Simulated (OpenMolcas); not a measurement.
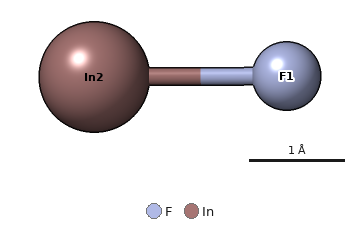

**Figure 1.** The structure (ball-and-stick view, seen on its broad side; atoms are numbered from 1 in the order of the input). Sticks mark near contacts. Bond lengths as drawn: F–In 2.03 Å.

# Energy and gradient calculation, with input and output: InF (charge −1) (part 1 of 2)

- system: InF, charge −1, multiplicity 2
- method: HF/def2-SVP, UHF (OpenMolcas 26.06)

The geometry is that of the parent species in another charge or spin state. The geometry comes from this level: GFN2-xTB.

Log
```
--- Start Module: gateway ---

                                              &GATEWAY

                       available to each process: 1.9 GB of memory, 1 thread

 Basis Set     1 Label: F.DEF2-SVP
 Basis set is read from library:.
 basistype.tbl is not found

 Basis Set     2 Label: IN.DEF2-SVP
 Basis set is read from library:.
 basistype.tbl is not found

++    Symmetry information:
      ---------------------

                    Character Table for C1

                             E
                    a        1  x, y, xy, Rz, z, xz, Ry, yz, Rx, I
--

++    Basis set information:
      ----------------------

      Basis set label: F.DEF2-SVP.........

      Electronic valence basis set:
      ------------------
      Associated Effective Charge   9.000000 au
      Associated Actual Charge      9.000000 au
      Nuclear Model: Point charge

      Shell  nPrim  nBasis  Cartesian Spherical Contaminant
         s       7       3        X
         p       4       2        X
         d       1       1                 X

      Basis set label: IN.DEF2-SVP....ECP.....

      Electronic valence basis set:
      ------------------
      Associated Effective Charge  21.000000 au
      Associated Actual Charge     49.000000 au
      Nuclear Model: Point charge

      Shell  nPrim  nBasis  Cartesian Spherical Contaminant
         s      10       4        X
         p       7       4        X
         d       6       2                 X

      Pseudo Potential specification:
      =======================================

      Number of Core Electrons:  28

      Potential  nTerms
           H       2
         s-H       4
         p-H       6
         d-H       6

      Effective Core Potential specification:
      =======================================
--

++    Molecular structure info:
      -------------------------

                    ************************************************
                    **** Cartesian Coordinates / bohr, angstrom ****
                    ************************************************

     Center  Label                x              y              z                     x              y              z
        1      F1               0.000000       0.000000       0.000000              0.000000       0.000000       0.000000
        2      IN2              0.000000       0.000000       3.827621              0.000000       0.000000       2.025490
--

            Nuclear Potential Energy             49.37792475 au

--- Stop Module: gateway /rc=_RC_ALL_IS_WELL_ ---

--- Start Module: seward ---

                                              &SEWARD

                       available to each process: 1.9 GB of memory, 1 thread

               SEWARD will generate:
                  Multipole Moment integrals up to order  2
                  Kinetic Energy integrals
                  Nuclear Attraction integrals (point charge)
                  One-Electron Hamiltonian integrals modified with ECP contributions
                  Velocity integrals
                  Pseudo Potential integrals
                  Orbital angular momentum around (  0.0000   0.0000   3.2845 )
                  Velocity quadrupole around (  0.0000   0.0000   3.2845 )
                  Two-Electron Repulsion integrals

                   Integrals are discarded if absolute value <: 1.00E-14
                   Integral cutoff threshold is set to       <: 1.00E-16

            Nuclear Potential Energy             49.37792475 au

      Basis set specifications :
      Symmetry species         a
      Basis functions           40

--- Stop Module: seward /rc=_RC_ALL_IS_WELL_ ---

--- Start Module: scf ---

                                                &SCF

                       available to each process: 1.9 GB of memory, 1 thread

++    Input section:
      --------------

      Header of the integral files:

      Cartesian coordinates in angstrom:
      -----------------------------------------------------
      No.  Label        X            Y            Z
      -----------------------------------------------------
       1   F1         0.00000000   0.00000000   0.00000000
       2   IN2        0.00000000   0.00000000   2.02549000
      -----------------------------------------------------
      Nuclear repulsion energy =   49.37792475
--

++    Orbital specifications:
      -----------------------

      Symmetry species               1
                                     a
      Frozen orbitals                0
      Start temperature = 0.500
      End temperature   = 0.010
      Temperature Factor= 0.460
      Deleted orbitals               0
      Total number of orbitals      40
      Number of basis functions     40
--

      Molecular charge                          -1.000

++    Optimization specifications:
      ----------------------------

      SCF Algorithm: Conventional USCF
      D(i)-D(i-1) density differences are used
      Number of density matrices in core                 5
      Maximum number of NDDO SCF iterations            400
      Maximum number of HF SCF iterations              400
      Threshold for SCF energy change             1.00E-05
      Threshold for density matrix                1.00E-02
      Threshold for Fock matrix                   1.00E-02
      Threshold for linear dependence             1.00E-09
      Threshold at which DIIS is turned on        1.50E-01
      Maximum depth in the DIIS procedure                5
      Maximum depth in the BFGS Hessian update          30
      Threshold at which QNR/C2DIIS is turned on  7.50E-02
      Threshold for Norm(delta) (QNR/C2DIIS)      1.00E-01
      All orbitals punched on: UHFORB
--

      Input vectors read from INPORB
      Orbital file label: *Guess orbitals

++ Convergence information
                               UHF SCF        iterations: Energy and convergence statistics

Iter     Tot. SCF        One-elec.       Two-elec.     Energy      Max Dij or  Max Fij      DNorm      TNorm      AccCon     Time
         Energy          Energy          Energy        Change      Delta Norm                                                in Sec.
   1  -267.421042120  -545.151722191   228.352755326   0.00E+00    5.66E-01*   1.86E+01*    1.93E+01   9.76E+01   None         0.
   2  -287.025341994  -581.089348512   244.686081772  -1.96E+01*   2.29E-01*   3.39E-01*    1.50E+01   1.01E+02   EDIIS        0.
   3  -288.071673111  -579.683670582   242.234072726  -1.05E+00*   2.35E-01*   4.07E-01*    2.99E+00   1.00E+02   EDIIS        0.
   4  -288.315319928  -578.508854257   240.815609583  -2.44E-01*   1.71E-01*   3.57E-01*    1.86E+00   1.00E+02   EDIIS        0.
   5  -288.479199118  -582.275720027   244.418596164  -1.64E-01*   1.38E-01*   1.80E-01*    1.09E+00   1.01E+02   EDIIS        0.
   6  -288.515606285  -579.309617721   241.416086690  -3.64E-02*   4.88E-02*   9.47E-02*    7.43E-01   1.00E+02   EDIIS        0.
   7  -288.547232449  -580.919549432   242.994392237  -3.16E-02*   2.30E-02*   2.68E-02*    2.06E-01   1.00E+02   EDIIS        0.
   8  -288.548420824  -580.362641843   242.436296273  -1.19E-03*   1.01E-02*   1.21E-02*    1.37E-01   1.00E+02   EDIIS        0.
   9  -288.549388647  -580.648805620   242.721492227  -9.68E-04*   5.12E-03    5.40E-03     4.42E-02   1.00E+02   EDIIS        0.
  10  -288.549438596  -580.546399756   242.619036415  -4.99E-05*   2.66E-03    3.10E-03     2.86E-02   1.00E+02   EDIIS        0.
  11  -288.549471297  -580.603287838   242.675891796  -3.27E-05*   1.81E-03    1.50E-03     1.28E-02   1.00E+02   EDIIS        0.
  12  -288.549483715  -580.576114098   242.648705638  -1.24E-05*   1.14E-03    1.07E-03     1.50E-02   1.00E+02   EDIIS        0.
  13  -288.596376847  -580.597280983   242.622979390  -4.69E-02*   7.15E-02*   1.67E-02*    9.53E-01   1.00E+02   EDIIS        0.
  14  -288.598339984  -580.753361714   242.777096984  -1.96E-03*   3.41E-02*   7.98E-03     1.69E-01   1.00E+02   EDIIS        0.

       Fermi aufbau procedure completed!
      nOcc(alpha)=   16
      nOcc(beta) =   15

  15  -288.598776603  -580.795816559   242.819115211  -4.37E-04*   4.33E-03    7.83E-03     8.03E-02   1.00E+02   c2DIIS       0.
  16  -288.598918420  -580.828846923   242.852003758  -1.42E-04*   4.65E-03    7.81E-04     1.60E-02   1.00E+02   QNRc2DIIS    0.
  17  -288.598922270  -580.840458981   242.863611966  -3.85E-06    2.94E-03    5.95E-04     9.88E-03   1.00E+02   QNRc2DIIS    0.

       Convergence after  17 Iterations
--

 *****************************************************************************************************************************
 *                                             SCF/KS-DFT Program, Final results                                             *
 *                                                       Final Results                                                       *
 *****************************************************************************************************************************

::    Total SCF energy                               -288.5989222696
      One-electron energy                            -580.8404589811
      Two-electron energy                             242.8636119659
      Nuclear repulsion energy                         49.3779247455
      Kinetic energy (interpolated)                   172.8765573623
      Virial theorem                                    1.6693930436
      Total spin, S(S+1)                                0.7620823452
      Total spin, S                                     0.5060230341
      Max non-diagonal density matrix element           0.0015551150
      Max non-diagonal Fock matrix element              0.0002882601

      No orbitals printed
      No orbitals printed

++    Molecular charges:
      ------------------

      Mulliken charges per centre
      ---------------------------

                            F1                      IN2
                     alpha        beta       alpha        beta
      Total        4.8540      4.8407     11.1460     10.1593
      Total              9.6947                 21.3053

      Charge           -0.6947                 -0.3053

      Total electronic charge=   31.000000

      Total            charge=   -1.000000
--

++    Molecular orbitals:
      -------------------

      Title: Natural orbitals

      Molecular orbitals for symmetry species 1: a

          Orbital            1         2         3         4         5         6         7         8         9        10
          Energy          -25.9401   -5.1451   -3.3503   -3.2614   -3.3965   -0.8720   -0.7814   -1.0140   -0.6900   -0.3817
          Occ. No.          2.0000    2.0000    2.0000    2.0000    2.0000    2.0000    2.0000    2.0000    2.0000    2.0000

        1 F1     1s         0.9956    0.0011   -0.0000   -0.0028   -0.0000    0.0123    0.0000    0.2119    0.1848    0.0000
        2 F1     1s        -0.0220    0.0022   -0.0000   -0.0088    0.0000    0.0229    0.0000    0.4384    0.3874    0.0000
        3 F1     1s         0.0224    0.0012   -0.0000   -0.0097    0.0000    0.0086    0.0000    0.3428    0.3182    0.0000
        4 F1     2px       -0.0000    0.0000    0.0224   -0.0000    0.0025    0.0000   -0.1709    0.0000   -0.0000    0.5925
        5 F1     2px        0.0000   -0.0000   -0.0169    0.0000   -0.0020   -0.0000    0.1389   -0.0000    0.0000   -0.4610
        6 F1     2py       -0.0000    0.0000    0.0048   -0.0000   -0.0119    0.0000   -0.0365   -0.0000    0.0000    0.1264
        7 F1     2py        0.0000   -0.0000   -0.0036    0.0000    0.0092   -0.0000    0.0296    0.0000   -0.0000   -0.0983
        8 F1     2pz        0.0010   -0.0077    0.0000   -0.0583    0.0000    0.0346   -0.0000   -0.2645    0.4616   -0.0000
        9 F1     2pz        0.0024    0.0054   -0.0000    0.0443   -0.0000   -0.0333    0.0000    0.2037   -0.3514    0.0000
       10 F1     3d2-       0.0000   -0.0000   -0.0000   -0.0000   -0.0000   -0.0001   -0.0000    0.0001   -0.0000   -0.0000
       11 F1     3d1-       0.0000   -0.0000   -0.0001    0.0000    0.0002   -0.0000    0.0001    0.0000   -0.0000   -0.0018
       12 F1     3d0        0.0003    0.0003    0.0000    0.0015   -0.0000    0.0020    0.0000    0.0088   -0.0071    0.0000
       13 F1     3d1+       0.0000   -0.0000   -0.0005    0.0000   -0.0000   -0.0000    0.0004    0.0000    0.0000   -0.0086
       14 F1     3d2+       0.0000   -0.0000   -0.0000   -0.0000   -0.0000   -0.0002    0.0000    0.0003   -0.0000   -0.0000
       15 IN2    1s        -0.0001    0.3212    0.0000    0.0023   -0.0000   -0.0083    0.0000    0.0113   -0.0120    0.0000
       16 IN2    1s        -0.0001    1.2988    0.0000   -0.0066   -0.0000    0.0152    0.0000   -0.0876    0.0765   -0.0000
       17 IN2    1s         0.0000    0.0128   -0.0000    0.0149   -0.0000   -0.0478    0.0000    0.1200   -0.1366    0.0000
       18 IN2    1s        -0.0018   -0.0038   -0.0000   -0.0002    0.0000   -0.0026   -0.0000    0.0076    0.0421   -0.0000
       19 IN2    2px       -0.0000   -0.0000    0.4968   -0.0000   -0.1069   -0.0000   -0.0670    0.0000    0.0000   -0.0181
       20 IN2    2px       -0.0000   -0.0000    0.5724   -0.0000   -0.1231   -0.0000   -0.0765    0.0000    0.0000   -0.0243
       21 IN2    2px        0.0000   -0.0000    0.0045   -0.0000   -0.0012   -0.0000    0.0169   -0.0000    0.0000   -0.0515
       22 IN2    2px        0.0000   -0.0000   -0.0019    0.0000   -0.0003   -0.0000    0.0203   -0.0000   -0.0000   -0.0551
       23 IN2    2py       -0.0000    0.0000    0.1060    0.0000    0.5014   -0.0000   -0.0143    0.0000   -0.0000   -0.0039
       24 IN2    2py       -0.0000    0.0000    0.1221    0.0000    0.5771   -0.0000   -0.0163    0.0000   -0.0000   -0.0052
       25 IN2    2py        0.0000   -0.0000    0.0009    0.0000    0.0056   -0.0000    0.0036    0.0000   -0.0000   -0.0110
       26 IN2    2py        0.0000   -0.0000   -0.0004    0.0000    0.0012   -0.0000    0.0043   -0.0000   -0.0000   -0.0117
       27 IN2    2pz       -0.0003   -0.0013    0.0000    0.5043   -0.0000   -0.0993    0.0000   -0.0042    0.0240    0.0000
       28 IN2    2pz       -0.0006   -0.0021    0.0000    0.5796   -0.0000   -0.1127    0.0000   -0.0109    0.0339    0.0000
       29 IN2    2pz        0.0021   -0.0025    0.0000   -0.0042    0.0000    0.0266   -0.0000   -0.0708    0.0955   -0.0000
       30 IN2    2pz        0.0011    0.0000   -0.0000    0.0030   -0.0000   -0.0009    0.0000    0.0055   -0.0185   -0.0000
       31 IN2    3d2-       0.0010   -0.0056   -0.0000   -0.0215   -0.0000   -0.2431   -0.0000    0.1480   -0.0605   -0.0000
       32 IN2    3d2-       0.0001   -0.0005   -0.0000   -0.0015   -0.0000   -0.0177   -0.0000    0.0109   -0.0044   -0.0000
       33 IN2    3d1-       0.0000   -0.0000    0.0274    0.0000    0.0201   -0.0000    0.1967   -0.0000    0.0000    0.0450
       34 IN2    3d1-      -0.0000   -0.0000    0.0024    0.0000    0.0012   -0.0000    0.0109   -0.0000    0.0000    0.0129
       35 IN2    3d0       -0.0002   -0.0021    0.0000    0.1827   -0.0000    0.7509    0.0000    0.2267   -0.1584   -0.0000
       36 IN2    3d0       -0.0022    0.0004    0.0000    0.0148   -0.0000    0.0499    0.0000    0.0270   -0.0136   -0.0000
       37 IN2    3d1+       0.0000   -0.0000    0.1286   -0.0000   -0.0043   -0.0000    0.9223   -0.0000   -0.0000    0.2111
       38 IN2    3d1+       0.0000   -0.0000    0.0114   -0.0000   -0.0002   -0.0000    0.0511   -0.0000   -0.0000    0.0605
       39 IN2    3d2+       0.0022   -0.0125   -0.0000   -0.0481   -0.0000   -0.5439    0.0000    0.3311   -0.1353   -0.0000
       40 IN2    3d2+       0.0002   -0.0010   -0.0000   -0.0034   -0.0000   -0.0396    0.0000    0.0244   -0.0098   -0.0000

          Orbital           11        12        13        14        15        16        17        18        19        20
          Energy           -0.6785   -0.6870   -0.7873   -0.4210   -0.1538    0.1356    0.5621    1.0681    0.7035    1.1620
          Occ. No.          2.0000    2.0000    2.0000    1.9999    1.9942    1.0000    0.0058    0.0001    0.0000    0.0000
```

The OpenMolcas run behind this (2 atoms in its input) took 2.2 s of wall time on one thread of Arm Neoverse V2. Launch command: `pymolcas job.inp > job.log`. The host was shared with other jobs, which can slow a run.
